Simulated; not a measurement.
# Al(111) / 3 layers Cd(0001) / Al(111): conductance against the smearing width, part 2 of 2

Aim: how far does the smearing width move the conductance of Al(111) / 3 layers Cd(0001) / Al(111), and what does each rung cost?

unnamed code; plane-wave DFT, PBE, PAW files; ballistic transport by layer matching (Landauer), zero bias.

So far, junction conductance per cell (G₀): step 4 (rung 3) 0.549; step 5 (smearing width 0.05 eV) 0.544. Also lead conductance per cell (G₀): step 4 1.31; step 5 1.31.

**6. Rung 5**

This rung of a ladder sets the smearing width to 0.025 eV.

input.yaml

```yaml
crystal:
  lattice:
    - [2.862347037, 0.0, 0.0]
    - [-1.4311735185, 2.4788652485, 0.0]
    - [0.0, 0.0, 27.8232768639]
  atoms:
    - { symbol: Al, position: [0.0, 0.0, 0.0419989454] }
    - { symbol: Al, position: [0.3333333333, 0.6666666667, 0.1259968361] }
    - { symbol: Al, position: [0.6666666667, 0.3333333333, 0.2099947268] }
    - { symbol: Al, position: [0.0, 0.0, 0.2939926175] }
    - { symbol: Cd, position: [0.3333333333, 0.6666666667, 0.3906610419] }
    - { symbol: Cd, position: [0.6666666667, 0.3333333333, 0.5] }
    - { symbol: Cd, position: [0.3333333333, 0.6666666667, 0.6093389581] }
    - { symbol: Al, position: [0.6666666667, 0.3333333333, 0.7060073825] }
    - { symbol: Al, position: [0.0, 0.0, 0.7900052732] }
    - { symbol: Al, position: [0.3333333333, 0.6666666667, 0.8740031639] }
    - { symbol: Al, position: [0.6666666667, 0.3333333333, 0.9580010546] }
kpoints:
  mp_grid: { grid: [13, 13, 1] }
hamiltonian:
  xc: pbe
scf:
  occupations: { method: fermi_dirac, width: 0.025 }
output:
  transmission:
    leads: [[0, 1]]
    kmesh: [20, 20]
    e_range: [-0.27, 0.27]
    de: 0.036
```

On the command line:

```bash
$ dft run input.yaml --threads 4 --pin off --max-ram 8192MiB --backend cpu --events-out ev --progress --plain --runs-dir out
```

Numbers of over 12 decimals in the logs are rounded to 6 here.

Output:

```text
[...]
Crystal: 11 atoms, lattice volume = 197.417 Å³
Basis set: ecut = 420 eV, 3873 PW (Γ)
Bands: 53, of which v1, the nominal top of the filled ones, is band 42 counted from 1 (41 counted from 0)
Symmetry: 6 space group operations
[...]
k-points: 21 of 169 (time reversal used)
[...]
--- Transmission ---
  basis      : 61 plane waves across, 35 finite elements along
  points     : 44, standing for a mesh of 20 x 20
[...]
filled         : 99.5 meV under the level at which it is neutral
    channels       : 1.292500e0 a spin
[...]
slowest decay  : 0.0483 /Å at (0.3500, 0.3000)
  junction   : crystal 0 to crystal 0, 0.70 to 26.18 Å
    transmission   : 5.382110e-1 a spin
[...]
resistance     : 9.8552e-4 Ω µm² beyond half of each lead's own
[key lines of the parts left out:]
SCF converged after 9 iterations
Free energy (F): -29062.876333 eV
Fermi energy:    10.112102 eV
```

The job ended after 28 s (4 threads of Intel Xeon Platinum 8175M at 2.50GHz (Skylake/Cascade Lake), shared host; peak memory 0.63 GiB; 96 s of CPU time).

This step gave:

- free energy: -29062.8763 eV
- energy at zero smearing: -29062.8729 eV
- step of the lead's potential: 17.5 meV
- ballistic conductance of the lead: 1.42e15 S/m²
- estimated errors of the lead's conductance: 0, 6.1, 2.8 % (band edges, k-mesh, distance from neutral)
- lead conductance per cell: 1.305 G₀
- conductance of the junction: 5.93e14 S/m²
- junction conductance per cell: 0.5427 G₀
- estimated errors of the junction's conductance: 0.1, 0, 9.4, 6.7, 0.1 % (energy step, band edges, k-mesh, leads' steps, distance from neutral)
- area resistance that the stack adds (contact term taken off, spin by spin): 0.9855 fΩ m²

The conductance of the junction is 5.9e14 S/m², 0.19 % under the 5.9e14 S/m² of the last finished run, within the error estimates, leads' steps apart, of 9.2 and 9.4 %.

**7. The ladder**

Times are for 4 threads of Intel Xeon Platinum 8175M at 2.50GHz (Skylake/Cascade Lake), shared host. Results by setting:

```csv
no.,rung (eV),conductance of the junction (S/m²),"area resistance that the stack adds (contact term taken off, spin by spin) (fΩ m²)",time,memory (GiB)
1,0.025,5.93e14,0.9855,28 s,0.63
2,0.05,5.94e14,0.9834,27 s,0.64
3,0.1,5.99e14,0.9724,25 s,0.64
```

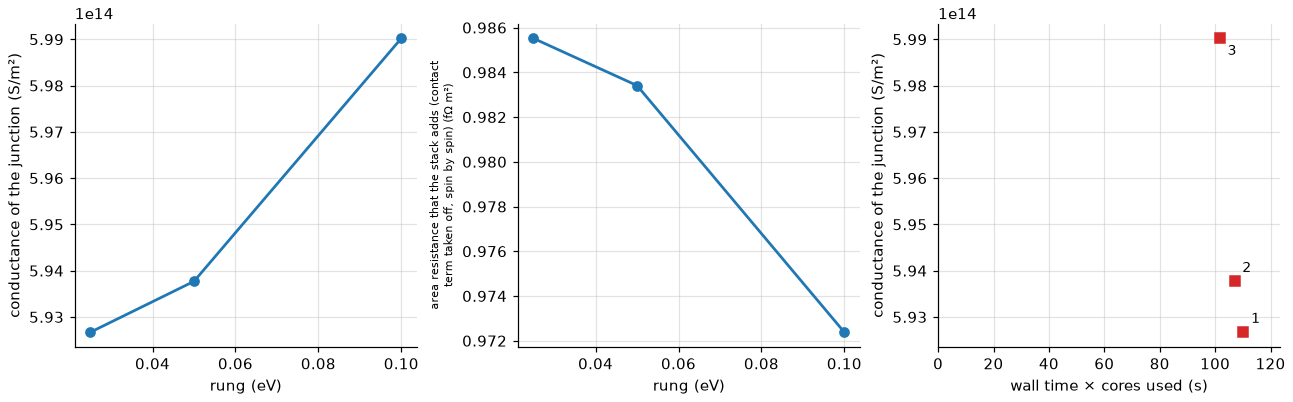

The series as plots; the last panel sets the first result against cost, with the runs numbered as in the table.

The runs together. Transmission, zone mean against energy, zero at the Fermi level:

```csv
energy (eV),0.025,0.05,0.1
-0.270,0.555,0.556,0.554
-0.234,0.550,0.550,0.548
-0.198,0.547,0.548,0.560
-0.162,0.564,0.555,0.545
-0.126,0.552,0.555,0.564
-0.090,0.557,0.554,0.539
-0.054,0.534,0.530,0.530
-0.018,0.546,0.529,0.529
0.018,0.538,0.566,0.566
0.054,0.563,0.565,0.560
0.090,0.542,0.537,0.534
0.126,0.531,0.532,0.534
0.162,0.535,0.539,0.559
0.198,0.544,0.541,0.534
0.234,0.532,0.532,0.545
0.270,0.550,0.551,0.559
```

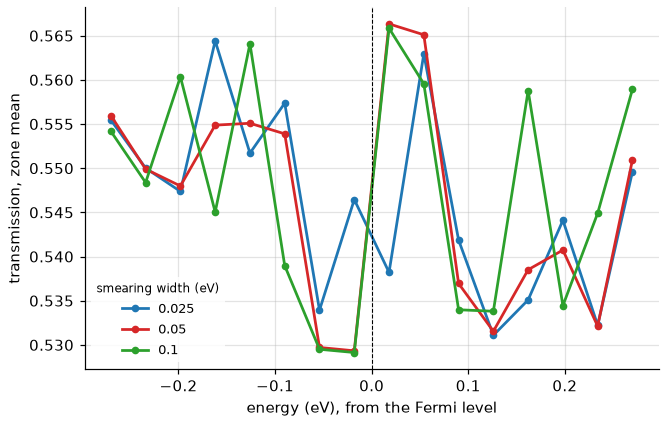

Transmission, zone mean against energy.

**8. Results**

| Quantity | Value |
| --- | --- |
| conductance, smearing width 0.1 | 0.5990×10¹⁵ S/m² |
| conductance, smearing width 0.05 | 0.5938×10¹⁵ S/m² |
| conductance, smearing width 0.025 | 0.5927×10¹⁵ S/m² |

Over the ladder the conductance spans 1.8 %. Distance from the last rung (0.025, 28 s): 0.4: 1.6 % in 27 s; 0.2: 1.8 % in 27 s; 0.1: 1.1 % in 25 s; 0.05: 0.19 % in 27 s. From 0.4 on, every rung lies within 2 % of the last, and the time hardly differs. That rung is coarser than advised, so other results of it aren't to be trusted. The area resistance, a difference of two terms and so more sensitive, spans 0.972 to 0.986 fΩ m² over the rungs at advised settings. The last rung is a reference, not a proven limit, and errors from the settings that all rungs share don't show in this ladder. Among the rungs at advised settings, the program's error estimate for the conductance, leads' steps apart, is near 9.4 %. Cd(0001) is compressed by 3.9 % in plane to fit Al(111), at its own atomic volume.

[Logs are printed without paths, hosts, clocks, repeated set-up lines and the standing remarks that a program may print on its own settings, such as how far it seeks lower states.]

[Hosts, paths, dates, database ids (printed as entryN), source tags and the programs' standing remarks are cut or masked in the printed files.]
